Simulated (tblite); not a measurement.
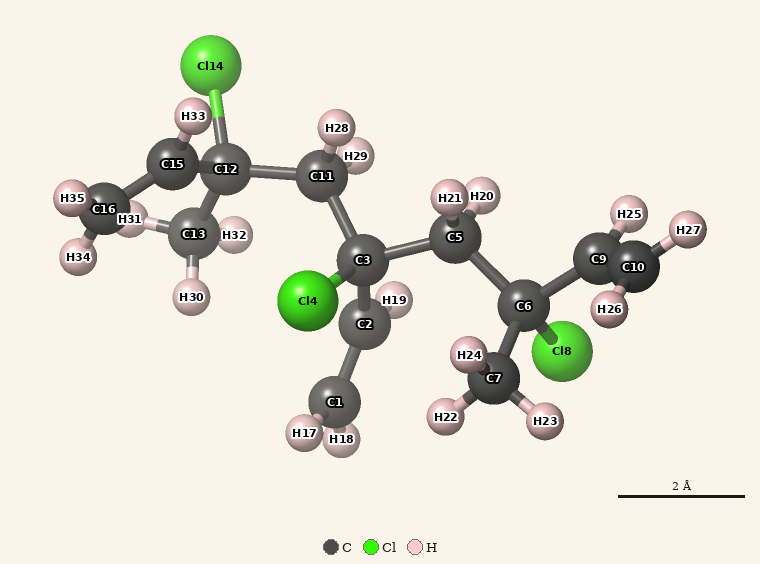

The input geometry (ball-and-stick view, seen at a tilt; atoms are numbered from 1 in the order of the input). Bond lengths as drawn: C–C 1.34 to 1.58 Å, C–Cl 1.79 to 1.84 Å and C–H 1.07 to 1.11 Å.

## C₁₃H₁₉Cl₃: geometry relaxation (part 1 of 2)

- system: C₁₃H₁₉Cl₃, SMILES C=C[C@@](Cl)(C[C@@](C)(Cl)C=C)C[C@](C)(Cl)C=C
- method: GFN2-xTB geometry optimisation, gas phase (tblite 0.8.0)

### What the program printed
```
step      E/eV     max force
  0   -1390.50610    1.605
  1   -1390.58574    1.271
  2   -1390.63361    0.401
  3   -1390.66921    0.387
  4   -1390.69819    0.385
  5   -1390.72151    0.309
  6   -1390.73774    0.211
  7   -1390.74742    0.203
  8   -1390.75595    0.160
  9   -1390.76387    0.170
 10   -1390.77083    0.207
 11   -1390.77716    0.189
 12   -1390.78383    0.176
 13   -1390.79064    0.186
 14   -1390.79558    0.107
 15   -1390.79876    0.094
 16   -1390.80123    0.103
 17   -1390.80363    0.129
 18   -1390.80582    0.085
 19   -1390.80785    0.077
 20   -1390.81002    0.115
 21   -1390.81281    0.181
 22   -1390.81628    0.180
 23   -1390.81931    0.098
 24   -1390.82144    0.084
 25   -1390.82308    0.093
 26   -1390.82447    0.103
 27   -1390.82550    0.062
 28   -1390.82624    0.047
 29   -1390.82688    0.055
 30   -1390.82755    0.070
 31   -1390.82816    0.049
 32   -1390.82863    0.039
 33   -1390.82863    0.039
 34   -1390.82884    0.036
 35   -1390.82938    0.036
 36   -1390.82951    0.042
 37   -1390.82978    0.048
 38   -1390.83027    0.038
 39   -1390.83057    0.032
 40   -1390.83100    0.036
 41   -1390.83137    0.038
 42   -1390.83177    0.042
 43   -1390.83214    0.046
 44   -1390.83246    0.036
 45   -1390.83269    0.026
 46   -1390.83286    0.023
 47   -1390.83303    0.033
 48   -1390.83322    0.031
 49   -1390.83341    0.027
 50   -1390.83359    0.029
 51   -1390.83377    0.032
 52   -1390.83395    0.033
 53   -1390.83413    0.026
 54   -1390.83428    0.026
 55   -1390.83442    0.024
 56   -1390.83458    0.027
 57   -1390.83473    0.021
 58   -1390.83486    0.018
 59   -1390.83499    0.021
 60   -1390.83512    0.026
 61   -1390.83525    0.023
 62   -1390.83535    0.019
 63   -1390.83542    0.018
 64   -1390.83548    0.019
 65   -1390.83557    0.021
 66   -1390.83565    0.016
 67   -1390.83571    0.013
 68   -1390.83574    0.013
 69   -1390.83576    0.010
 70   -1390.83579    0.010
 71   -1390.83582    0.010
 72   -1390.83584    0.009
 73   -1390.83586    0.009
 74   -1390.83589    0.011
 75   -1390.83592    0.013
 76   -1390.83595    0.009
 77   -1390.83597    0.008
 78   -1390.83600    0.010
 79   -1390.83603    0.012
 80   -1390.83606    0.016
 81   -1390.83611    0.015
 82   -1390.83614    0.009
 83   -1390.83615    0.007
 84   -1390.83617    0.008
 85   -1390.83619    0.011
 86   -1390.83621    0.010
 87   -1390.83623    0.009
 88   -1390.83625    0.010
 89   -1390.83628    0.009
 90   -1390.83630    0.008
 91   -1390.83632    0.008
 92   -1390.83634    0.008
 93   -1390.83635    0.008
 94   -1390.83637    0.008
 95   -1390.83639    0.008
 96   -1390.83640    0.009
 97   -1390.83642    0.009
 98   -1390.83645    0.011
 99   -1390.83648    0.016
100   -1390.83652    0.015
101   -1390.83655    0.009
102   -1390.83657    0.008
103   -1390.83659    0.009
104   -1390.83661    0.011
105   -1390.83663    0.008
106   -1390.83664    0.007
107   -1390.83665    0.007
108   -1390.83666    0.010
109   -1390.83667    0.009
110   -1390.83669    0.008
111   -1390.83670    0.009
112   -1390.83672    0.010
113   -1390.83674    0.011
114   -1390.83675    0.007
115   -1390.83677    0.006
116   -1390.83678    0.009
117   -1390.83679    0.010
118   -1390.83680    0.008
119   -1390.83680    0.006
120   -1390.83681    0.005
121   -1390.83682    0.009
122   -1390.83682    0.008
123   -1390.83683    0.005
124   -1390.83684    0.005
125   -1390.83684    0.007
126   -1390.83685    0.009
127   -1390.83686    0.006
128   -1390.83686    0.004
129   -1390.83687    0.004
130   -1390.83687    0.006
131   -1390.83688    0.005
132   -1390.83688    0.004
133   -1390.83689    0.005
134   -1390.83689    0.005
135   -1390.83689    0.005
136   -1390.83690    0.004
```

### Trajectory as extended XYZ (Å, eV, eV/Å), 12 frames, from step=0 to step=136
```
35
Properties=species:S:1:pos:R:3:forces:R:3 step=0 energy=-1390.50610
C     0.5407    2.0372   -1.6141   -0.2690  -0.5390   0.4620
C     0.3741    0.7241   -1.4385    0.0830   0.6290   0.4250
C     0.1367   -0.0573   -0.1433   -0.2530   0.1320  -0.8280
Cl    0.1626    1.0141    1.2960    0.1670  -0.0980  -0.1660
C    -1.2644   -0.7815   -0.1825    0.2130  -0.1040  -0.1810
C    -2.5893   -0.0495   -0.5767   -0.0290  -0.0410   0.6610
C    -2.7987    1.3084    0.1037   -0.0610   0.0210   0.3500
Cl   -2.6383    0.2396   -2.3623    0.1660  -0.0420   0.0610
C    -3.7244   -1.0351   -0.3092   -0.9740   0.3080   0.9760
C    -4.7485   -0.9109    0.5628    1.3090   0.2540  -0.8940
C     1.2023   -1.1854    0.0154    0.0040  -0.3940   0.1310
C     2.6935   -0.8677    0.3325    0.0630   0.6640   0.3570
C     3.3401    0.1103   -0.6483    0.4740   0.0570  -0.3800
Cl    3.5995   -2.4550    0.1152   -0.2920   0.1910   0.0530
C     2.9212   -0.5128    1.7977    0.0890   0.4810   0.2510
C     3.5802    0.5322    2.3161   -0.3280  -0.6220  -1.1580
H     0.4958    2.7636   -0.7992    0.0530  -0.3880  -0.3310
H     0.6946    2.4344   -2.6105   -0.0200  -0.0640   0.2810
H     0.4288    0.1046   -2.3216   -0.0740  -0.2250   0.1080
H    -1.1590   -1.6410   -0.8622   -0.0250   0.2780  -0.0260
H    -1.4190   -1.2254    0.8078   -0.0810   0.2450   0.0140
H    -2.0566    2.0484   -0.1981    0.0850  -0.3140  -0.0090
H    -3.7713    1.7404   -0.1351   -0.0200  -0.2590  -0.1900
H    -2.7676    1.2081    1.1978    0.1690  -0.1130  -0.3570
H    -3.7016   -1.9402   -0.9045    0.1890   0.1260  -0.0520
H    -4.8777   -0.0483    1.2101    0.0690  -0.2760  -0.2360
H    -5.4925   -1.6881    0.6405    0.1060   0.0930  -0.0030
H     0.8469   -1.8741    0.7999    0.1130   0.2580  -0.0640
H     1.1832   -1.7754   -0.9130    0.0690   0.2520   0.0780
H     2.9803    1.1311   -0.5160   -0.2000  -0.2020   0.0870
H     4.4408    0.1512   -0.5313   -0.5750  -0.2120   0.1390
H     3.1528   -0.1880   -1.6932   -0.0590   0.0470   0.4890
H     2.4999   -1.2277    2.5091    0.0210   0.1090  -0.3700
H     4.0485    1.2902    1.6922   -0.1790  -0.2320   0.2240
H     3.6750    0.6579    3.3758   -0.0060  -0.0230   0.0950
35
Properties=species:S:1:pos:R:3:forces:R:3 step=12 energy=-1390.78383
C     0.5152    2.0014   -1.5852   -0.0540  -0.0390   0.0180
C     0.3523    0.7010   -1.4407    0.0100  -0.0360   0.0680
C     0.1236   -0.0568   -0.1699    0.0100  -0.0360   0.1000
Cl    0.2175    1.0200    1.2758   -0.0130  -0.0960  -0.1470
C    -1.2459   -0.7823   -0.1671    0.0280  -0.0310  -0.0050
C    -2.5506   -0.0551   -0.5318    0.0730   0.0730  -0.1290
C    -2.7662    1.2887    0.1272   -0.0250   0.0470   0.0260
Cl   -2.5637    0.2400   -2.3395    0.0550  -0.0250   0.1580
C    -3.6780   -1.0236   -0.2998    0.0150   0.0200   0.0190
C    -4.6871   -0.8824    0.5414    0.0710   0.0100  -0.1020
C     1.1834   -1.1752    0.0024   -0.0770  -0.0250   0.0100
C     2.6400   -0.8102    0.3321   -0.0590  -0.1050  -0.0440
C     3.3025    0.1356   -0.6451    0.0340  -0.0030  -0.0090
Cl    3.5125   -2.4267    0.1449    0.0050   0.0850   0.0070
C     2.8516   -0.4800    1.7734   -0.0170   0.0000   0.0020
C     3.5548    0.5251    2.2639   -0.0070  -0.0800  -0.0640
H     0.4807    2.6824   -0.7527    0.0140   0.0300   0.0190
H     0.6815    2.4272   -2.5575   -0.0020   0.0690  -0.0260
H     0.3943    0.0502   -2.3025   -0.0280  -0.0070  -0.0500
H    -1.1649   -1.6158   -0.8691    0.0690  -0.0620   0.0480
H    -1.3940   -1.1993    0.8332    0.0040   0.0110   0.0040
H    -2.0115    1.9988   -0.1950    0.0310   0.0010   0.0300
H    -3.7449    1.6651   -0.1559   -0.0380   0.0960  -0.0230
H    -2.7307    1.1924    1.2086    0.0860  -0.0260   0.0270
H    -3.6123   -1.9119   -0.9130   -0.0150  -0.0440   0.0060
H    -4.8202   -0.0267    1.1797    0.0430   0.0080  -0.0240
H    -5.4411   -1.6455    0.6142   -0.0400  -0.0310   0.0350
H     0.8397   -1.8371    0.8033   -0.0100  -0.0200  -0.0770
H     1.1984   -1.7490   -0.9297   -0.0540   0.0260   0.0590
H     2.9308    1.1470   -0.5146   -0.0940   0.0140   0.0020
H     4.3740    0.1325   -0.4685    0.0760   0.0360  -0.0390
H     3.1174   -0.1847   -1.6668   -0.0110   0.0250  -0.0120
H     2.4250   -1.2157    2.4424   -0.0600   0.0520   0.0680
H     4.0197    1.2750    1.6487   -0.0120   0.0000  -0.0010
H     3.6846    0.6284    3.3257   -0.0060   0.0640   0.0470
35
Properties=species:S:1:pos:R:3:forces:R:3 step=24 energy=-1390.82144
C     0.4905    1.9898   -1.5643   -0.0140   0.0320  -0.0090
C     0.3360    0.6856   -1.4382    0.0300   0.0210  -0.0310
C     0.1279   -0.0845   -0.1703    0.0320  -0.0020  -0.0310
Cl    0.2324    0.9937    1.2583    0.0430  -0.0100   0.0720
C    -1.2385   -0.7999   -0.1447    0.0160  -0.0060   0.0030
C    -2.5182   -0.0521   -0.5424    0.0110   0.0160   0.0330
C    -2.7162    1.2865    0.1419   -0.0070   0.0460  -0.0040
Cl   -2.4774    0.2513   -2.3322   -0.0520   0.0070  -0.0060
C    -3.6481   -1.0215   -0.3267    0.0150   0.0030  -0.0010
C    -4.6529   -0.8705    0.5146   -0.0280   0.0270  -0.0290
C     1.1762   -1.2086   -0.0168    0.0230  -0.0250   0.0270
C     2.6219   -0.8292    0.3276    0.0360   0.0300  -0.0020
C     3.2582    0.1442   -0.6425    0.0190   0.0270  -0.0380
Cl    3.5467   -2.4065    0.1514   -0.0230   0.0070   0.0300
C     2.7982   -0.4687    1.7695   -0.0010  -0.0100   0.0100
C     3.5276    0.5254    2.2428    0.0360  -0.0080   0.0030
H     0.4808    2.6622   -0.7230   -0.0080  -0.0150   0.0260
H     0.6324    2.4440   -2.5293   -0.0040  -0.0190  -0.0120
H     0.3571    0.0541   -2.3159   -0.0010  -0.0170   0.0060
H    -1.1574   -1.6644   -0.8077   -0.0080  -0.0350   0.0130
H    -1.3971   -1.1685    0.8722   -0.0050  -0.0240   0.0060
H    -1.9511    1.9899   -0.1691    0.0580  -0.0040  -0.0050
H    -3.6841    1.7021   -0.1252   -0.0460  -0.0080  -0.0310
H    -2.6661    1.1713    1.2217    0.0260  -0.0360  -0.0050
H    -3.5678   -1.9209   -0.9227   -0.0320  -0.0020  -0.0100
H    -4.7679    0.0066    1.1263   -0.0300  -0.0110   0.0260
H    -5.4113   -1.6275    0.6182    0.0080   0.0100  -0.0040
H     0.8318   -1.8835    0.7685   -0.0360  -0.0630   0.0350
H     1.1828   -1.7706   -0.9537    0.0350   0.0200  -0.0160
H     2.8346    1.1341   -0.4984   -0.0050   0.0140  -0.0410
H     4.3320    0.1883   -0.4819    0.0190   0.0130   0.0400
H     3.0862   -0.1752   -1.6662   -0.0510   0.0140  -0.0380
H     2.3166   -1.1490    2.4591   -0.0370  -0.0250  -0.0070
H     4.0328    1.2316    1.6085    0.0230   0.0090   0.0120
H     3.6399    0.6732    3.3034   -0.0400   0.0240  -0.0210
35
Properties=species:S:1:pos:R:3:forces:R:3 step=37 energy=-1390.82978
C     0.4810    1.9875   -1.5569   -0.0110  -0.0250   0.0060
C     0.3377    0.6812   -1.4333    0.0070   0.0050   0.0010
C     0.1367   -0.0974   -0.1685    0.0000  -0.0030   0.0060
Cl    0.2535    0.9697    1.2726   -0.0030  -0.0060   0.0010
C    -1.2346   -0.8064   -0.1401    0.0020   0.0030   0.0000
C    -2.5103   -0.0511   -0.5419   -0.0010  -0.0150   0.0030
C    -2.6977    1.2891    0.1432    0.0020  -0.0210  -0.0110
Cl   -2.4839    0.2528   -2.3332    0.0010  -0.0040   0.0120
C    -3.6470   -1.0132   -0.3286   -0.0310   0.0030   0.0370
C    -4.6566   -0.8592    0.5076    0.0090   0.0100  -0.0260
C     1.1848   -1.2229   -0.0217    0.0020   0.0020  -0.0030
C     2.6260   -0.8281    0.3264   -0.0060   0.0010   0.0070
C     3.2481    0.1510   -0.6504   -0.0010  -0.0120   0.0130
Cl    3.5617   -2.3989    0.1647    0.0080   0.0100   0.0040
C     2.7880   -0.4610    1.7683    0.0180   0.0330   0.0100
C     3.5248    0.5280    2.2424   -0.0040  -0.0260  -0.0120
H     0.4753    2.6546   -0.7111   -0.0090  -0.0050   0.0040
H     0.6122    2.4416   -2.5235   -0.0010   0.0010   0.0070
H     0.3544    0.0509   -2.3120    0.0010  -0.0080  -0.0050
H    -1.1590   -1.6814   -0.7911   -0.0050   0.0080   0.0030
H    -1.3984   -1.1636    0.8809    0.0040  -0.0180  -0.0130
H    -1.9209    1.9822   -0.1660   -0.0100  -0.0080   0.0140
H    -3.6649    1.7088   -0.1253    0.0190   0.0060   0.0010
H    -2.6466    1.1612    1.2220    0.0030   0.0160  -0.0160
H    -3.5765   -1.9118   -0.9275   -0.0040   0.0080  -0.0040
H    -4.7767    0.0125    1.1256   -0.0030   0.0070   0.0140
H    -5.4137   -1.6177    0.6063   -0.0150   0.0050  -0.0140
H     0.8374   -1.9101    0.7545    0.0130  -0.0040  -0.0110
H     1.2034   -1.7721   -0.9661    0.0060   0.0070  -0.0050
H     2.8116    1.1363   -0.5087    0.0150  -0.0090  -0.0200
H     4.3216    0.2090   -0.4877   -0.0040   0.0050  -0.0130
H     3.0696   -0.1728   -1.6729    0.0080   0.0160   0.0090
H     2.2821   -1.1289    2.4538   -0.0140   0.0090  -0.0100
H     4.0569    1.2153    1.6092    0.0070   0.0110   0.0030
H     3.6088    0.6975    3.3016   -0.0050  -0.0030   0.0060
35
Properties=species:S:1:pos:R:3:forces:R:3 step=49 energy=-1390.83341
C     0.4699    1.9771   -1.5497   -0.0090   0.0200   0.0060
C     0.3342    0.6704   -1.4297    0.0010  -0.0060  -0.0070
C     0.1354   -0.1094   -0.1650    0.0020   0.0050  -0.0150
Cl    0.2493    0.9545    1.2774   -0.0060  -0.0030   0.0090
C    -1.2340   -0.8220   -0.1387    0.0040  -0.0040  -0.0060
C    -2.5100   -0.0599   -0.5285    0.0000  -0.0040  -0.0070
C    -2.6893    1.2861    0.1456    0.0000   0.0010   0.0050
Cl   -2.4888    0.2385   -2.3216    0.0070   0.0050  -0.0130
C    -3.6594   -1.0069   -0.3184    0.0050  -0.0190   0.0060
C    -4.6757   -0.8437    0.5067   -0.0180   0.0180   0.0000
C     1.1953   -1.2246   -0.0286   -0.0030  -0.0060  -0.0110
C     2.6318   -0.8166    0.3236    0.0010  -0.0060   0.0010
C     3.2571    0.1558   -0.6574    0.0060   0.0040   0.0010
Cl    3.5782   -2.3840    0.1788    0.0010   0.0070  -0.0030
C     2.7847   -0.4437    1.7641   -0.0200   0.0040   0.0080
C     3.5301    0.5333    2.2477    0.0160   0.0070   0.0000
H     0.4529    2.6387   -0.6997    0.0030   0.0100  -0.0010
H     0.6040    2.4384   -2.5127   -0.0050  -0.0120   0.0110
H     0.3601    0.0404   -2.3086   -0.0040   0.0000   0.0010
H    -1.1612   -1.6849   -0.8054    0.0030  -0.0120  -0.0020
H    -1.3909   -1.1997    0.8757   -0.0100   0.0060   0.0020
H    -1.9072    1.9717   -0.1648    0.0100  -0.0030   0.0080
H    -3.6504    1.7121   -0.1331   -0.0050   0.0000   0.0010
H    -2.6470    1.1710    1.2255    0.0090  -0.0070   0.0090
H    -3.6013   -1.9006   -0.9252    0.0010  -0.0130  -0.0130
H    -4.7883    0.0193    1.1379    0.0020   0.0270   0.0030
H    -5.4502   -1.5875    0.5818    0.0000  -0.0050   0.0070
H     0.8566   -1.9265    0.7377    0.0060  -0.0030   0.0020
H     1.2222   -1.7606   -0.9800    0.0000  -0.0150  -0.0110
H     2.8277    1.1453   -0.5262   -0.0120  -0.0010   0.0080
H     4.3302    0.2109   -0.4947    0.0120   0.0040  -0.0010
H     3.0801   -0.1715   -1.6788    0.0030  -0.0020   0.0000
H     2.2595   -1.1020    2.4438   -0.0060  -0.0080   0.0140
H     4.0780    1.2166    1.6240    0.0150   0.0030  -0.0120
H     3.6049    0.6966    3.3087   -0.0080   0.0070   0.0010
```

The GFN2-xTB geometry optimisation behind this (35 atoms in its input) took 3.1 s of wall time on one thread of Intel Xeon 6975P-C. The host was shared, so the time is rough.
